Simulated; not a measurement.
## Molecular dynamics of WHCl₄F₂ (part 1 of 3)

System: WHCl₄F₂, multiplicity 2.
Method: UKS PBE/def2-SVP.

It belongs to a series of runs on one base structure; here: dynamics from the highest image of the converged band. Figures and captions count atoms from 1; the log counts them from 0 in places.

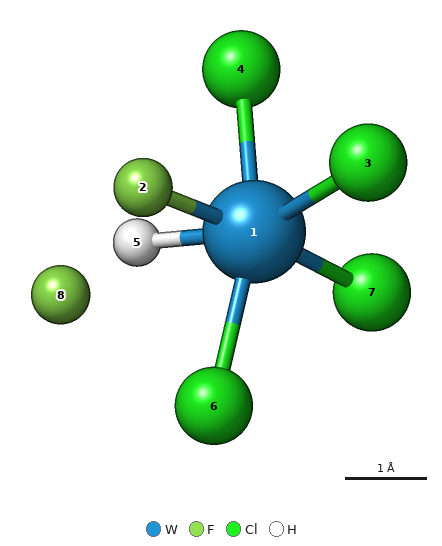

*The structure as given in the input (ball-and-stick view, seen at a tilt; atoms are numbered from 1 in the order of the input). Sticks mark near contacts.*

**Summary**

| quantity | value |
| --- | --- |
| outcome | finished |
| mean temperature over the second half | 49 K |
| trajectory | 200 steps, 100 fs |
| ensemble | nve |
| temperature in the input | 100.0 K |
| time step | 0.5 fs |
| potential energy (last step) | −57323.9378 eV |
| mean-field energy (last step) | −57323.9378 eV |
| ⟨S²⟩ (last step) | 0.751 |
| largest force (length of the vector) (last step) | 0.536 eV/Å |
| hardware | 4 threads of Arm Neoverse V1, 24 GiB of memory available, shared host |
| wall time | 16 min (CPU time 63 min) |
| peak memory | 0.33 GiB |

So short a trajectory is not equilibrated.

**Input**
```yaml
crystal:
  periodic: [false, false, false]
  atoms:
    - { symbol: W, position_ang: [0.155066, 0.079158, -0.059432] }
    - { symbol: F, position_ang: [0.195037, 0.457565, 1.827418] }
    - { symbol: Cl, position_ang: [2.469915, 0.351003, 0.134994] }
    - { symbol: Cl, position_ang: [-0.227928, 2.306505, -0.534041] }
    - { symbol: H, position_ang: [-1.485402, 0.322993, 0.359982] }
    - { symbol: Cl, position_ang: [-0.368398, -2.07111, 0.458348] }
    - { symbol: Cl, position_ang: [-0.12572, -0.420215, -2.268563] }
    - { symbol: F, position_ang: [0.057428, -1.025899, 3.331293] }
magnetization:
  spin_polarized: true
  initial_magnetization: 1
basis:
  gaussian: { orbitals: def2-SVP }
hamiltonian:
  xc: pbe
md:
  timestep: 0.5
  n_steps: 200
  ensemble: nve
  temperature: 100.0
  initial_velocities: maxwell_boltzmann
  seed: 11447
```

Launched with:
```bash
dft run input.yaml --threads 4 --pin off --max-ram 5120MiB --backend cpu --events-out ev --progress --plain --runs-dir out
```

**Log**
```
Engine: dft, aarch64-unknown-linux-gnu
Functional definition: PBE
  parameter kappa = 0.804
  parameter beta = 0.06672455060314922
  exchange = pbe_x(kappa = kappa, mu = beta*pi^2/3)
  correlation = pbe_c(beta = beta)
1441 factors; their error is unknown
mean field evaluation 1: about -57308.4971 eV, gradient 5.1e1 eV
mean field evaluation 2: about -56584.8109 eV, gradient 2.9e2 eV
mean field evaluation 4: about -57301.6661 eV, gradient 6.8e1 eV
mean field evaluation 8: about -57323.6589 eV, gradient 1.8e0 eV
mean field evaluation 16: about -57323.9743 eV, gradient 1.9e-5 eV
mean field evaluation 32: about -57323.8619 eV, gradient 4.8e-1 eV
mean field evaluation 64: about -57323.7369 eV, gradient 1.6e0 eV
mean field -57323.97425924 eV, -2106.6171984419 hartree, gradient 2.0e-5 eV, S^2 0.751258; 10 other end points of the search recorded, 0 dependent functions left out
the calculation of the forces begins
reference -57323.97432843 eV, -2106.6172009845 hartree; 51, 50 occupied and 86, 87 virtual orbitals, 1441 factors
md step     0: t =     0.00 fs  T =   100.0 K  F+E_penalty+E_count = -57323.97425924 eV  E_kin = 0.077556 eV  conserved = -57323.89670324 eV  (314 SCF iters)
these checks for a lower state are left out or cut short: starts, cluster_reference, orbital_swaps, neighbouring_geometries, increment
1441 factors; their error is unknown
mean field -57323.97407056 eV, -2106.6171915079 hartree, gradient 8.5e-6 eV, S^2 0.751260; 0 other end points of the search recorded, 0 dependent functions left out
the calculation of the forces begins
reference -57323.97413974 eV, -2106.6171940503 hartree; 51, 50 occupied and 86, 87 virtual orbitals, 1441 factors
md step     1: t =     0.50 fs  T =    99.8 K  F+E_penalty+E_count = -57323.97407056 eV  E_kin = 0.077368 eV  conserved = -57323.89670253 eV  (55 SCF iters)
[... from here on the SCF iterations and repeated set-up lines of each step are left out, up to the last step ...]
md step     2: t =     1.00 fs  T =    99.1 K  F+E_penalty+E_count = -57323.97354843 eV  E_kin = 0.076849 eV  conserved = -57323.89669953 eV  (51 SCF iters)
md step     3: t =     1.50 fs  T =    98.1 K  F+E_penalty+E_count = -57323.97274204 eV  E_kin = 0.076048 eV  conserved = -57323.89669442 eV  (53 SCF iters)
md step     4: t =     2.00 fs  T =    96.8 K  F+E_penalty+E_count = -57323.97173206 eV  E_kin = 0.075043 eV  conserved = -57323.89668860 eV  (53 SCF iters)
md step     5: t =     2.50 fs  T =    95.3 K  F+E_penalty+E_count = -57323.97061729 eV  E_kin = 0.073935 eV  conserved = -57323.89668202 eV  (49 SCF iters)
md step     6: t =     3.00 fs  T =    93.9 K  F+E_penalty+E_count = -57323.96950332 eV  E_kin = 0.072827 eV  conserved = -57323.89667607 eV  (50 SCF iters)
md step     7: t =     3.50 fs  T =    92.6 K  F+E_penalty+E_count = -57323.96848477 eV  E_kin = 0.071813 eV  conserved = -57323.89667173 eV  (49 SCF iters)
md step     8: t =     4.00 fs  T =    91.5 K  F+E_penalty+E_count = -57323.96763071 eV  E_kin = 0.070961 eV  conserved = -57323.89666970 eV  (49 SCF iters)
md step     9: t =     4.50 fs  T =    90.6 K  F+E_penalty+E_count = -57323.96697349 eV  E_kin = 0.070303 eV  conserved = -57323.89667015 eV  (50 SCF iters)
md step    10: t =     5.00 fs  T =    90.0 K  F+E_penalty+E_count = -57323.96650429 eV  E_kin = 0.069831 eV  conserved = -57323.89667326 eV  (48 SCF iters)
md step    11: t =     5.50 fs  T =    89.6 K  F+E_penalty+E_count = -57323.96617417 eV  E_kin = 0.069496 eV  conserved = -57323.89667832 eV  (48 SCF iters)
md step    12: t =     6.00 fs  T =    89.3 K  F+E_penalty+E_count = -57323.96590326 eV  E_kin = 0.069219 eV  conserved = -57323.89668448 eV  (50 SCF iters)
md step    13: t =     6.50 fs  T =    88.8 K  F+E_penalty+E_count = -57323.96559400 eV  E_kin = 0.068903 eV  conserved = -57323.89669072 eV  (50 SCF iters)
md step    14: t =     7.00 fs  T =    88.3 K  F+E_penalty+E_count = -57323.96514715 eV  E_kin = 0.068451 eV  conserved = -57323.89669608 eV  (50 SCF iters)
md step    15: t =     7.50 fs  T =    87.4 K  F+E_penalty+E_count = -57323.96447721 eV  E_kin = 0.067777 eV  conserved = -57323.89669977 eV  (50 SCF iters)
md step    16: t =     8.00 fs  T =    86.2 K  F+E_penalty+E_count = -57323.96352497 eV  E_kin = 0.066824 eV  conserved = -57323.89670127 eV  (50 SCF iters)
md step    17: t =     8.50 fs  T =    84.5 K  F+E_penalty+E_count = -57323.96226561 eV  E_kin = 0.065565 eV  conserved = -57323.89670043 eV  (50 SCF iters)
md step    18: t =     9.00 fs  T =    82.5 K  F+E_penalty+E_count = -57323.96071105 eV  E_kin = 0.064014 eV  conserved = -57323.89669745 eV  (50 SCF iters)
md step    19: t =     9.50 fs  T =    80.2 K  F+E_penalty+E_count = -57323.95890737 eV  E_kin = 0.062215 eV  conserved = -57323.89669278 eV  (48 SCF iters)
md step    20: t =    10.00 fs  T =    77.7 K  F+E_penalty+E_count = -57323.95692774 eV  E_kin = 0.060241 eV  conserved = -57323.89668705 eV  (48 SCF iters)
md step    21: t =    10.50 fs  T =    75.0 K  F+E_penalty+E_count = -57323.95486251 eV  E_kin = 0.058182 eV  conserved = -57323.89668099 eV  (49 SCF iters)
md step    22: t =    11.00 fs  T =    72.4 K  F+E_penalty+E_count = -57323.95280772 eV  E_kin = 0.056132 eV  conserved = -57323.89667527 eV  (48 SCF iters)
md step    23: t =    11.50 fs  T =    69.9 K  F+E_penalty+E_count = -57323.95085385 eV  E_kin = 0.054183 eV  conserved = -57323.89667059 eV  (49 SCF iters)
md step    24: t =    12.00 fs  T =    67.6 K  F+E_penalty+E_count = -57323.94907550 eV  E_kin = 0.052408 eV  conserved = -57323.89666740 eV  (46 SCF iters)
md step    25: t =    12.50 fs  T =    65.6 K  F+E_penalty+E_count = -57323.94752354 eV  E_kin = 0.050858 eV  conserved = -57323.89666602 eV  (46 SCF iters)
md step    26: t =    13.00 fs  T =    63.9 K  F+E_penalty+E_count = -57323.94622002 eV  E_kin = 0.049553 eV  conserved = -57323.89666658 eV  (47 SCF iters)
md step    27: t =    13.50 fs  T =    62.5 K  F+E_penalty+E_count = -57323.94515632 eV  E_kin = 0.048487 eV  conserved = -57323.89666896 eV  (46 SCF iters)
md step    28: t =    14.00 fs  T =    61.4 K  F+E_penalty+E_count = -57323.94429471 eV  E_kin = 0.047622 eV  conserved = -57323.89667288 eV  (47 SCF iters)
md step    29: t =    14.50 fs  T =    60.5 K  F+E_penalty+E_count = -57323.94357319 eV  E_kin = 0.046895 eV  conserved = -57323.89667786 eV  (48 SCF iters)
md step    30: t =    15.00 fs  T =    59.6 K  F+E_penalty+E_count = -57323.94291320 eV  E_kin = 0.046230 eV  conserved = -57323.89668326 eV  (49 SCF iters)
md step    31: t =    15.50 fs  T =    58.7 K  F+E_penalty+E_count = -57323.94222967 eV  E_kin = 0.045541 eV  conserved = -57323.89668839 eV  (48 SCF iters)
md step    32: t =    16.00 fs  T =    57.7 K  F+E_penalty+E_count = -57323.94144230 eV  E_kin = 0.044750 eV  conserved = -57323.89669252 eV  (49 SCF iters)
md step    33: t =    16.50 fs  T =    56.5 K  F+E_penalty+E_count = -57323.94048700 eV  E_kin = 0.043792 eV  conserved = -57323.89669501 eV  (49 SCF iters)
md step    34: t =    17.00 fs  T =    55.0 K  F+E_penalty+E_count = -57323.93932596 eV  E_kin = 0.042631 eV  conserved = -57323.89669538 eV  (48 SCF iters)
md step    35: t =    17.50 fs  T =    53.2 K  F+E_penalty+E_count = -57323.93795493 eV  E_kin = 0.041261 eV  conserved = -57323.89669348 eV  (48 SCF iters)
md step    36: t =    18.00 fs  T =    51.2 K  F+E_penalty+E_count = -57323.93640580 eV  E_kin = 0.039717 eV  conserved = -57323.89668923 eV  (48 SCF iters)
md step    37: t =    18.50 fs  T =    49.1 K  F+E_penalty+E_count = -57323.93474536 eV  E_kin = 0.038062 eV  conserved = -57323.89668363 eV  (48 SCF iters)
md step    38: t =    19.00 fs  T =    46.9 K  F+E_penalty+E_count = -57323.93306577 eV  E_kin = 0.036389 eV  conserved = -57323.89667695 eV  (48 SCF iters)
md step    39: t =    19.50 fs  T =    44.9 K  F+E_penalty+E_count = -57323.93147378 eV  E_kin = 0.034803 eV  conserved = -57323.89667035 eV  (47 SCF iters)
md step    40: t =    20.00 fs  T =    43.1 K  F+E_penalty+E_count = -57323.93007436 eV  E_kin = 0.033409 eV  conserved = -57323.89666486 eV  (45 SCF iters)
md step    41: t =    20.50 fs  T =    41.6 K  F+E_penalty+E_count = -57323.92895472 eV  E_kin = 0.032293 eV  conserved = -57323.89666133 eV  (48 SCF iters)
md step    42: t =    21.00 fs  T =    40.6 K  F+E_penalty+E_count = -57323.92817064 eV  E_kin = 0.031510 eV  conserved = -57323.89666037 eV  (39 SCF iters)
md step    43: t =    21.50 fs  T =    40.1 K  F+E_penalty+E_count = -57323.92773739 eV  E_kin = 0.031075 eV  conserved = -57323.89666210 eV  (48 SCF iters)
md step    44: t =    22.00 fs  T =    39.9 K  F+E_penalty+E_count = -57323.92762745 eV  E_kin = 0.030961 eV  conserved = -57323.89666624 eV  (48 SCF iters)
md step    45: t =    22.50 fs  T =    40.1 K  F+E_penalty+E_count = -57323.92777530 eV  E_kin = 0.031103 eV  conserved = -57323.89667208 eV  (46 SCF iters)
md step    46: t =    23.00 fs  T =    40.5 K  F+E_penalty+E_count = -57323.92808824 eV  E_kin = 0.031410 eV  conserved = -57323.89667868 eV  (47 SCF iters)
md step    47: t =    23.50 fs  T =    41.0 K  F+E_penalty+E_count = -57323.92846136 eV  E_kin = 0.031776 eV  conserved = -57323.89668501 eV  (48 SCF iters)
md step    48: t =    24.00 fs  T =    41.4 K  F+E_penalty+E_count = -57323.92879384 eV  E_kin = 0.032104 eV  conserved = -57323.89669030 eV  (47 SCF iters)
md step    49: t =    24.50 fs  T =    41.7 K  F+E_penalty+E_count = -57323.92900302 eV  E_kin = 0.032309 eV  conserved = -57323.89669352 eV  (48 SCF iters)
md step    50: t =    25.00 fs  T =    41.7 K  F+E_penalty+E_count = -57323.92903639 eV  E_kin = 0.032342 eV  conserved = -57323.89669450 eV  (48 SCF iters)
md step    51: t =    25.50 fs  T =    41.5 K  F+E_penalty+E_count = -57323.92887670 eV  E_kin = 0.032183 eV  conserved = -57323.89669322 eV  (48 SCF iters)
md step    52: t =    26.00 fs  T =    41.1 K  F+E_penalty+E_count = -57323.92854272 eV  E_kin = 0.031853 eV  conserved = -57323.89669008 eV  (48 SCF iters)
md step    53: t =    26.50 fs  T =    40.5 K  F+E_penalty+E_count = -57323.92808418 eV  E_kin = 0.031399 eV  conserved = -57323.89668541 eV  (48 SCF iters)
md step    54: t =    27.00 fs  T =    39.8 K  F+E_penalty+E_count = -57323.92757417 eV  E_kin = 0.030894 eV  conserved = -57323.89668000 eV  (48 SCF iters)
md step    55: t =    27.50 fs  T =    39.2 K  F+E_penalty+E_count = -57323.92709795 eV  E_kin = 0.030423 eV  conserved = -57323.89667455 eV  (45 SCF iters)
md step    56: t =    28.00 fs  T =    38.8 K  F+E_penalty+E_count = -57323.92674115 eV  E_kin = 0.030072 eV  conserved = -57323.89666930 eV  (46 SCF iters)
md step    57: t =    28.50 fs  T =    38.6 K  F+E_penalty+E_count = -57323.92658063 eV  E_kin = 0.029915 eV  conserved = -57323.89666573 eV  (48 SCF iters)
md step    58: t =    29.00 fs  T =    38.7 K  F+E_penalty+E_count = -57323.92667249 eV  E_kin = 0.030009 eV  conserved = -57323.89666382 eV  (47 SCF iters)
md step    59: t =    29.50 fs  T =    39.2 K  F+E_penalty+E_count = -57323.92704705 eV  E_kin = 0.030383 eV  conserved = -57323.89666379 eV  (48 SCF iters)
md step    60: t =    30.00 fs  T =    40.0 K  F+E_penalty+E_count = -57323.92770477 eV  E_kin = 0.031039 eV  conserved = -57323.89666567 eV  (48 SCF iters)
md step    61: t =    30.50 fs  T =    41.2 K  F+E_penalty+E_count = -57323.92861575 eV  E_kin = 0.031946 eV  conserved = -57323.89666931 eV  (48 SCF iters)
md step    62: t =    31.00 fs  T =    42.6 K  F+E_penalty+E_count = -57323.92972263 eV  E_kin = 0.033048 eV  conserved = -57323.89667427 eV  (48 SCF iters)
md step    63: t =    31.50 fs  T =    44.2 K  F+E_penalty+E_count = -57323.93094675 eV  E_kin = 0.034267 eV  conserved = -57323.89668004 eV  (47 SCF iters)
md step    64: t =    32.00 fs  T =    45.8 K  F+E_penalty+E_count = -57323.93219675 eV  E_kin = 0.035511 eV  conserved = -57323.89668596 eV  (48 SCF iters)
md step    65: t =    32.50 fs  T =    47.3 K  F+E_penalty+E_count = -57323.93337921 eV  E_kin = 0.036688 eV  conserved = -57323.89669132 eV  (48 SCF iters)
md step    66: t =    33.00 fs  T =    48.6 K  F+E_penalty+E_count = -57323.93441014 eV  E_kin = 0.037715 eV  conserved = -57323.89669541 eV  (48 SCF iters)
md step    67: t =    33.50 fs  T =    49.7 K  F+E_penalty+E_count = -57323.93522595 eV  E_kin = 0.038528 eV  conserved = -57323.89669765 eV  (49 SCF iters)
md step    68: t =    34.00 fs  T =    50.4 K  F+E_penalty+E_count = -57323.93579261 eV  E_kin = 0.039095 eV  conserved = -57323.89669767 eV  (47 SCF iters)
md step    69: t =    34.50 fs  T =    50.8 K  F+E_penalty+E_count = -57323.93611139 eV  E_kin = 0.039416 eV  conserved = -57323.89669539 eV  (49 SCF iters)
md step    70: t =    35.00 fs  T =    51.0 K  F+E_penalty+E_count = -57323.93621977 eV  E_kin = 0.039529 eV  conserved = -57323.89669090 eV  (48 SCF iters)
md step    71: t =    35.50 fs  T =    50.9 K  F+E_penalty+E_count = -57323.93618790 eV  E_kin = 0.039503 eV  conserved = -57323.89668511 eV  (48 SCF iters)
md step    72: t =    36.00 fs  T =    50.8 K  F+E_penalty+E_count = -57323.93610814 eV  E_kin = 0.039429 eV  conserved = -57323.89667873 eV  (48 SCF iters)
md step    73: t =    36.50 fs  T =    50.8 K  F+E_penalty+E_count = -57323.93608207 eV  E_kin = 0.039409 eV  conserved = -57323.89667275 eV  (48 SCF iters)
md step    74: t =    37.00 fs  T =    51.0 K  F+E_penalty+E_count = -57323.93620446 eV  E_kin = 0.039536 eV  conserved = -57323.89666816 eV  (48 SCF iters)
md step    75: t =    37.50 fs  T =    51.4 K  F+E_penalty+E_count = -57323.93654796 eV  E_kin = 0.039882 eV  conserved = -57323.89666574 eV  (49 SCF iters)
md step    76: t =    38.00 fs  T =    52.2 K  F+E_penalty+E_count = -57323.93715083 eV  E_kin = 0.040485 eV  conserved = -57323.89666591 eV  (49 SCF iters)
md step    77: t =    38.50 fs  T =    53.3 K  F+E_penalty+E_count = -57323.93801032 eV  E_kin = 0.041342 eV  conserved = -57323.89666865 eV  (49 SCF iters)
md step    78: t =    39.00 fs  T =    54.7 K  F+E_penalty+E_count = -57323.93908284 eV  E_kin = 0.042409 eV  conserved = -57323.89667354 eV  (49 SCF iters)
md step    79: t =    39.50 fs  T =    56.2 K  F+E_penalty+E_count = -57323.94029087 eV  E_kin = 0.043611 eV  conserved = -57323.89667977 eV  (49 SCF iters)
md step    80: t =    40.00 fs  T =    57.8 K  F+E_penalty+E_count = -57323.94153536 eV  E_kin = 0.044849 eV  conserved = -57323.89668637 eV  (49 SCF iters)
md step    81: t =    40.50 fs  T =    59.3 K  F+E_penalty+E_count = -57323.94271115 eV  E_kin = 0.046019 eV  conserved = -57323.89669233 eV  (49 SCF iters)
md step    82: t =    41.00 fs  T =    60.6 K  F+E_penalty+E_count = -57323.94372287 eV  E_kin = 0.047026 eV  conserved = -57323.89669698 eV  (49 SCF iters)
md step    83: t =    41.50 fs  T =    61.6 K  F+E_penalty+E_count = -57323.94449774 eV  E_kin = 0.047798 eV  conserved = -57323.89669940 eV  (49 SCF iters)
md step    84: t =    42.00 fs  T =    62.3 K  F+E_penalty+E_count = -57323.94499577 eV  E_kin = 0.048296 eV  conserved = -57323.89669955 eV  (49 SCF iters)
md step    85: t =    42.50 fs  T =    62.6 K  F+E_penalty+E_count = -57323.94521299 eV  E_kin = 0.048516 eV  conserved = -57323.89669746 eV  (49 SCF iters)
md step    86: t =    43.00 fs  T =    62.5 K  F+E_penalty+E_count = -57323.94518045 eV  E_kin = 0.048487 eV  conserved = -57323.89669359 eV  (49 SCF iters)
md step    87: t =    43.50 fs  T =    62.2 K  F+E_penalty+E_count = -57323.94495815 eV  E_kin = 0.048270 eV  conserved = -57323.89668848 eV  (49 SCF iters)
md step    88: t =    44.00 fs  T =    61.8 K  F+E_penalty+E_count = -57323.94462602 eV  E_kin = 0.047943 eV  conserved = -57323.89668284 eV  (49 SCF iters)
md step    89: t =    44.50 fs  T =    61.4 K  F+E_penalty+E_count = -57323.94427284 eV  E_kin = 0.047595 eV  conserved = -57323.89667738 eV  (49 SCF iters)
md step    90: t =    45.00 fs  T =    61.0 K  F+E_penalty+E_count = -57323.94398495 eV  E_kin = 0.047312 eV  conserved = -57323.89667272 eV  (50 SCF iters)
md step    91: t =    45.50 fs  T =    60.8 K  F+E_penalty+E_count = -57323.94383580 eV  E_kin = 0.047166 eV  conserved = -57323.89666943 eV  (50 SCF iters)
md step    92: t =    46.00 fs  T =    60.9 K  F+E_penalty+E_count = -57323.94387740 eV  E_kin = 0.047210 eV  conserved = -57323.89666787 eV  (50 SCF iters)
md step    93: t =    46.50 fs  T =    61.2 K  F+E_penalty+E_count = -57323.94413446 eV  E_kin = 0.047466 eV  conserved = -57323.89666820 eV  (50 SCF iters)
md step    94: t =    47.00 fs  T =    61.8 K  F+E_penalty+E_count = -57323.94460162 eV  E_kin = 0.047931 eV  conserved = -57323.89667039 eV  (51 SCF iters)
md step    95: t =    47.50 fs  T =    62.6 K  F+E_penalty+E_count = -57323.94524400 eV  E_kin = 0.048570 eV  conserved = -57323.89667420 eV  (51 SCF iters)
md step    96: t =    48.00 fs  T =    63.6 K  F+E_penalty+E_count = -57323.94600098 eV  E_kin = 0.049322 eV  conserved = -57323.89667922 eV  (49 SCF iters)
md step    97: t =    48.50 fs  T =    64.6 K  F+E_penalty+E_count = -57323.94679300 eV  E_kin = 0.050108 eV  conserved = -57323.89668487 eV  (49 SCF iters)
md step    98: t =    49.00 fs  T =    65.6 K  F+E_penalty+E_count = -57323.94753075 eV  E_kin = 0.050840 eV  conserved = -57323.89669044 eV  (47 SCF iters)
md step    99: t =    49.50 fs  T =    66.3 K  F+E_penalty+E_count = -57323.94812614 eV  E_kin = 0.051431 eV  conserved = -57323.89669525 eV  (47 SCF iters)
md step   100: t =    50.00 fs  T =    66.8 K  F+E_penalty+E_count = -57323.94850366 eV  E_kin = 0.051805 eV  conserved = -57323.89669866 eV  (47 SCF iters)
md step   101: t =    50.50 fs  T =    66.9 K  F+E_penalty+E_count = -57323.94861087 eV  E_kin = 0.051911 eV  conserved = -57323.89670009 eV  (49 SCF iters)
md step   102: t =    51.00 fs  T =    66.7 K  F+E_penalty+E_count = -57323.94842682 eV  E_kin = 0.051728 eV  conserved = -57323.89669925 eV  (48 SCF iters)
```
